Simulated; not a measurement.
## GaO: phonon calculation (part 1 of 2)

The run: phonon calculation of GaO (8 atoms in the cell). Method and program: DFT PBE, scalar-relativistic, plane waves, PAW, no spin polarisation.

It belongs to a series of runs on one base structure; here: phonon dispersion, density of states and thermodynamics. Figures and captions count atoms from 1; the log counts them from 0 in places.

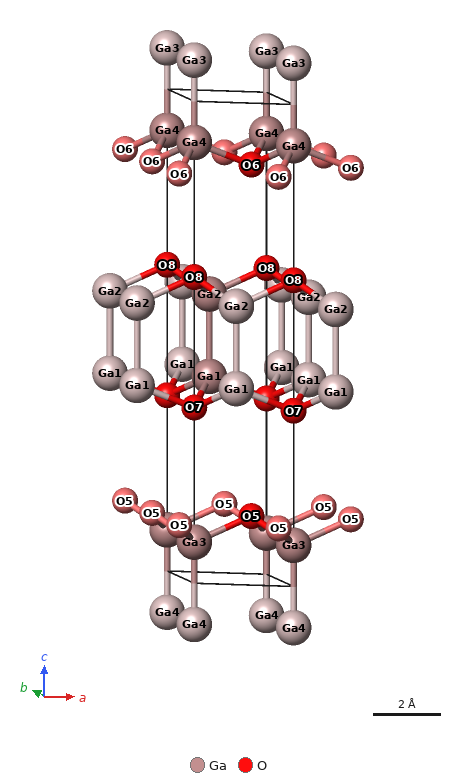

Figure 1. The structure (ball-and-stick view of the cell of the calculation, seen slightly off an axis; neighbours outside the cell are drawn fainter; atoms are numbered from 1 in the order of the input). An atom can appear more than once, as a periodic image. Near neighbours in the periodic cell (some may lie outside the picture): Ga has 1 Ga at 2.50 Å and 3 O at 1.93 Å; O has 3 Ga at 1.93 Å.

**Input**
```yaml
crystal:
  lattice:
    - [3.1008134224, 0.0, 0.0]
    - [-1.5504067112, 2.6853831962, 0.0]
    - [0.0, 0.0, 14.6629063804]
  atoms:
    - { symbol: Ga, position: [0.3333333333, 0.6666666667, 0.4145853931] }
    - { symbol: Ga, position: [0.3333333333, 0.6666666667, 0.5854146069] }
    - { symbol: Ga, position: [0.0, 0.0, 0.0854153236] }
    - { symbol: Ga, position: [0.0, 0.0, 0.9145846764] }
    - { symbol: O, position: [0.6666666667, 0.3333333333, 0.1352978266] }
    - { symbol: O, position: [0.6666666667, 0.3333333333, 0.8647021734] }
    - { symbol: O, position: [0.0, 0.0, 0.3646762321] }
    - { symbol: O, position: [0.0, 0.0, 0.6353237679] }
basis:
  ecutwfc: 420
kpoints:
  mp_grid: { grid: [12, 12, 2] }
hamiltonian:
  xc: pbe
scf:
  occupations: { method: fixed }
output:
  eigenvalues: true
phonons:
  method: dfpt
  dielectric: true
  rigid_motions: translations
  eigenvectors: true
  qmesh: [3, 3, 1]
  temperatures: { t_max: 1000, t_step: 100 }
  qpath:
    path:
      - [[0.0, 0.0, 0.0], [0.5, 0.0, 0.0], [0.33333333, 0.33333333, 0.0], [0.0, 0.0, 0.0], [0.0, 0.0, 0.5], [0.5, 0.0, 0.5], [0.33333333, 0.33333333, 0.5], [0.0, 0.0, 0.5]]
      - [[0.5, 0.0, 0.5], [0.5, 0.0, 0.0]]
      - [[0.33333333, 0.33333333, 0.5], [0.33333333, 0.33333333, 0.0]]
    npoints: 8
```

Run on 4 threads of AMD EPYC (Zen 3), 192 GiB of memory available, shared host.

Run as:
```bash
dft run input.yaml --threads 4 --pin off --max-ram 12288MiB --backend cpu --events-out ev --progress --plain --runs-dir out
```

**Log**
```
Warning: phonons: the dynamical matrix that this run interpolates holds no multipole term above the dipole-dipole one, and a site of this crystal is no centre of inversion, so its interpolated transverse optical and acoustic branches and sound speeds can stay off near Gamma, and the density of states and the thermodynamics with them. What a run solves at a wave vector of phonons.qpoints, Gamma apart, where the deck admits one, is free of this, and under fd what a larger phonons.supercell samples
Engine: dft, x86_64-unknown-linux-gnu
Pseudopotentials: kind: paw
Pseudopotential: Ga, paw, valence charge 13, recommended cutoff 420 eV (normal), Ga.paw
Pseudopotential: O, paw, valence charge 6, recommended cutoff 420 eV (normal), O.paw
Functional definition: PBE
  parameter kappa = 0.804
  parameter beta = 0.06672455060314922
  exchange = pbe_x(kappa = kappa, mu = beta*pi^2/3)
  correlation = pbe_c(beta = beta)
Crystal: 8 atoms, lattice volume = 122.096 Å³
Basis set: ecut = 420 eV, 2353 PW (Γ), exchange–correlation on 48×48×200 points (8 copies of the dense FFT grid, shifted against one another)
Bands: 46, of which v1, the nominal top of the filled ones, is band 38 counted from 1 (37 counted from 0)
Symmetry: 12 space group operations
k-points: 86 of 288 (irreducible under 2 space group operations, time reversal used)
Non-local potential: Ga, projectors of the file, l = 0: 2, l = 1: 2, l = 2: 3, l = 3: 1
Non-local potential: O, projectors of the file, l = 0: 2, l = 1: 2, l = 2: 1
PAW form: soft (Blöchl's): semilocal exchange-correlation on the pseudo side does not see the compensation charge
PAW one-centre angular grid: Ga, 590 points (default); XC on 64 Gauss nodes
PAW one-centre angular grid: O, 110 points (default); XC on 64 Gauss nodes
Initial density: superposition of atomic densities (neutral atoms: chi_scale 0, normalization atom), corrected by the library's trained network
Initial wavefunctions: pseudopotential atomic-orbital guess
Functional: x = pbe(κ = 0.804, μ = 0.2195149727645171), c = pbe(β = 0.06672455060314922)
SCF iter   1: F=—  HF=-17403.411717 eV  |F-HF|=—  |Δ(HF+E_count)|=         —  Δρ=6.26e-3  dr2=4.86e-2  ethr=1.77e-3  ⟨swp⟩=4.9  Hψ=12548  notcnv=0  defer=514
preconditioner: auto → Resta (q_TF=auto, 2.521 Å⁻¹)  ε∞=4.2  [insulator: Δε(μ)=1.287 eV  Ē_g=16.320 eV  n_scr=40 (ndim 8)  ℏωp=29.3 eV  f_vac=0.181  ε∞_Penn≈4.2]
SCF iter   2: F=—  HF=-17403.402423 eV  |F-HF|=—  |Δ(HF+E_count)|=   9.29e-3  Δρ=2.62e-3  dr2=4.99e-3  ethr=6.40e-5  ⟨swp⟩=2.1  Hψ=5856  notcnv=0  defer=516
SCF iter   3: F=—  HF=-17403.401940 eV  |F-HF|=—  |Δ(HF+E_count)|=   4.83e-4  Δρ=1.18e-3  dr2=1.79e-3  ethr=6.56e-6  ⟨swp⟩=2.0  Hψ=5019  notcnv=0  defer=516
SCF iter   4: F=—  HF=-17403.402030 eV  |F-HF|=—  |Δ(HF+E_count)|=   9.02e-5  Δρ=5.03e-4  dr2=3.51e-4  ethr=2.35e-6  ⟨swp⟩=2.7  Hψ=6155  notcnv=0  defer=516
SCF iter   5: F=—  HF=-17403.402029 eV  |F-HF|=—  |Δ(HF+E_count)|=   1.25e-6  Δρ=1.26e-4  dr2=3.77e-5  ethr=4.62e-7  ⟨swp⟩=2.0  Hψ=6636  notcnv=0  defer=399
SCF iter   6: F=—  HF=-17403.402040 eV  |F-HF|=—  |Δ(HF+E_count)|=   1.19e-5  Δρ=3.73e-5  dr2=2.69e-6  ethr=4.96e-8  ⟨swp⟩=3.0  Hψ=6944  notcnv=0  defer=280
SCF iter   7: F=—  HF=-17403.402043 eV  |F-HF|=—  |Δ(HF+E_count)|=   2.24e-6  Δρ=7.04e-6  dr2=1.10e-7  ethr=3.54e-9  ⟨swp⟩=2.0  Hψ=4878  notcnv=0  defer=280
SCF iter   8: F=—  HF=-17403.402043 eV  |F-HF|=—  |Δ(HF+E_count)|=   7.59e-8  Δρ=5.22e-6  dr2=3.58e-8  ethr=1.45e-10  ⟨swp⟩=2.0  Hψ=6608  notcnv=0  defer=280
SCF iter   9: F=—  HF=-17403.402043 eV  |F-HF|=—  |Δ(HF+E_count)|=   8.03e-9  Δρ=2.14e-6  dr2=7.84e-9  ethr=4.71e-11  ⟨swp⟩=2.1  Hψ=6710  notcnv=0  defer=280
SCF iter  10: F=—  HF=-17403.402043 eV  |F-HF|=—  |Δ(HF+E_count)|=  8.59e-10  Δρ=5.57e-7  dr2=1.16e-9  ethr=1.03e-11  ⟨swp⟩=2.4  Hψ=6015  notcnv=0  defer=280
SCF iter  11: F=—  HF=-17403.402043 eV  |F-HF|=—  |Δ(HF+E_count)|=  1.71e-10  Δρ=3.27e-7  dr2=1.85e-10  ethr=1.53e-12  ⟨swp⟩=2.0  Hψ=6494  notcnv=0  defer=280
SCF iter  12: F=-17403.402043 eV  HF=-17403.402043 eV  |F-HF|=5.09e-11  |Δ(HF+E_count)|=  5.46e-11  Δρ=1.69e-7  dr2=4.20e-11  ethr=1.00e-12  ⟨swp⟩=13.3  Hψ=24262  notcnv=0
SCF 1 converged in 12 iterations: F = -17403.402043 eV  dr2 = 4.20e-11
  greatest PAW one-centre occupation: 0.996 electrons in one spin orbital (limit 2), on the Ga atom at site 1 (counted from 0), in its partial waves of l = 2
DFPT response loops at Γ: preconditioner auto → none (the input reference at scf.mixing.eps_inf says where Resta's filter doesn't serve); β = 0.50; Broyden in place of MSR1
── the response to a field inside a basis, on 12×12×2 k-points: an SCF that follows is theirs, and a resumed run solves both again ──
Bands: 39, of which v1, the nominal top of the filled ones, is band 38 counted from 1 (37 counted from 0)
k-points: 42 of 288 (irreducible under 4 space group operations, time reversal used)
Initial density: handed on by an earlier stage of this run
Initial wavefunctions: pseudopotential atomic-orbital guess (no wavefunctions were taken with the density)
Eigensolver: Dense (42 Hₖ)
SCF iter   1: F=—  HF=-17403.122881 eV  |F-HF|=—  |Δ(HF+E_count)|=         —  Δρ=7.50e-4  dr2=1.98e-4  ethr=1.00e-1
preconditioner: auto → Resta (q_TF=auto, 2.521 Å⁻¹)  ε∞=5.5  [insulator: Δε(μ)=1.540 eV  Ē_g=13.762 eV  n_scr=40 (ndim 8)  ℏωp=29.3 eV  f_vac=0.181  ε∞_Penn≈5.5]
SCF iter   2: F=—  HF=-17403.122988 eV  |F-HF|=—  |Δ(HF+E_count)|=   1.07e-4  Δρ=3.69e-4  dr2=4.91e-5  ethr=2.61e-7
SCF iter   3: F=—  HF=-17403.123040 eV  |F-HF|=—  |Δ(HF+E_count)|=   5.20e-5  Δρ=1.37e-4  dr2=9.58e-6  ethr=6.46e-8
SCF iter   4: F=—  HF=-17403.123044 eV  |F-HF|=—  |Δ(HF+E_count)|=   3.48e-6  Δρ=2.60e-5  dr2=7.29e-7  ethr=1.26e-8
SCF iter   5: F=—  HF=-17403.123044 eV  |F-HF|=—  |Δ(HF+E_count)|=   2.26e-7  Δρ=1.46e-5  dr2=3.31e-7  ethr=9.59e-10
SCF iter   6: F=-17403.123044 eV  HF=-17403.123044 eV  |F-HF|=6.39e-9  |Δ(HF+E_count)|=   1.06e-8  Δρ=2.99e-6  dr2=2.21e-8  ethr=4.36e-10
SCF 1 converged in 6 iterations: F = -17403.123044 eV  dr2 = 2.21e-8
  greatest PAW one-centre occupation: 0.995 electrons in one spin orbital (limit 2), on the Ga atom at site 3 (counted from 0), in its partial waves of l = 2
DFPT response loops at Γ: mixed as the last ones told, above
WARN: field response: ε∞ stands inside a basis, on 12×12×2 points; the force constants stand on the 12×12×2 k-mesh, whose period is 13.09 times the interband length at k = (0.0000, 0.0000, 0.0000), direct gap 1.615 eV, under 14: take them and everything formed from them as unconverged, and compare with a denser kpoints.mp_grid
NSCF: frozen V_eff on 38 k-points
NSCF: frozen V_eff on 312 k-points
DFPT response loops at q = (0, 0.3333333333333333, 0) (fractional): mixed as the last ones told, above
NSCF: frozen V_eff on 312 k-points
DFPT response loops at q = (0.3333333333333333, 0.3333333333333333, 0) (fractional): mixed as the last ones told, above
SCF converged after 12 iterations
Free energy (F): -17403.402043 eV
Harris-Foulkes:  -17403.402043 eV  (|F-HF|=5.09e-11)
Internal energy: -17403.402043 eV  (E = F + TS)
E sigma→0 (E₀):  -17403.402043 eV
Fermi energy:    5.393877 eV
--- Per-component energies (eV) ---
  E_band       = -366.205105
  E_kinetic    = 1159.099670
  E_local      = -11019.112061  (includes V_loc(G=0)·N_el)
  E_nonlocal   = 1905.502677
  E_hartree    = 5002.231003
  E_xc         = -566.586107
  E_vxc        = -602.707113  (∫ρ·V_xc dr)
  E_paw        = -8602.704328  (= ΣΔE_a)
  E_vpaw       = -1813.459811  (= ΣTr[D̂ρ^β])
  E_aug_tail   = 0.009344  (compensation charges beyond the density's cutoff)
  E_ewald      = -5281.842239
  E_smearing   = -0.000000  (= −TS)
  E_closure    = 0.000000  (closes the sum)
  Σ components = -17403.402043   (vs F -17403.402043, Δ=0.00e0)
--- Band table (eV; the first three rows and the last of 86) ---
  k-point 0: bands = ["-13.2567", "-13.2206", "-13.1901", "-13.1534", "-8.3179", "-8.3179", "-8.2944", "-8.2944", "-8.2807", "-8.2807", "-8.2573", "-8.2573", "-8.1995", "-8.1739", "-8.0552", "-8.0552", "-8.0313", "-8.0313", "-7.9236", "-7.9236", "-7.8996", "-7.8996", "-7.8298", "-7.8031", "-1.2177", "-1.1327", "1.9091", "2.2289", "3.3751", "3.3751", "3.3988", "3.3988", "3.4132", "3.4132", "3.4372", "3.4372", "4.4948", "5.0977", "6.7127", "7.2868", "9.7747", "10.1510", "13.5389", "14.8851", "15.0118", "15.7953"]
  k-point 1: bands = ["-13.2517", "-13.2323", "-13.1781", "-13.1587", "-8.3179", "-8.3179", "-8.2944", "-8.2944", "-8.2808", "-8.2808", "-8.2573", "-8.2573", "-8.1991", "-8.1746", "-8.0552", "-8.0552", "-8.0313", "-8.0313", "-7.9236", "-7.9236", "-7.8996", "-7.8996", "-7.8287", "-7.8041", "-1.1889", "-1.1638", "2.0472", "2.0726", "3.3757", "3.3757", "3.3960", "3.3960", "3.4157", "3.4157", "3.4361", "3.4361", "4.7675", "4.7920", "7.0062", "7.0284", "9.9549", "9.9772", "13.9380", "13.9479", "15.7975", "15.7975"]
```

Timing: the PBE phonon run behind this needed 12 min of wall time on 4 threads of AMD EPYC 7R43 (Zen 3). The machine was shared, so the time is rough. The program was a development build.
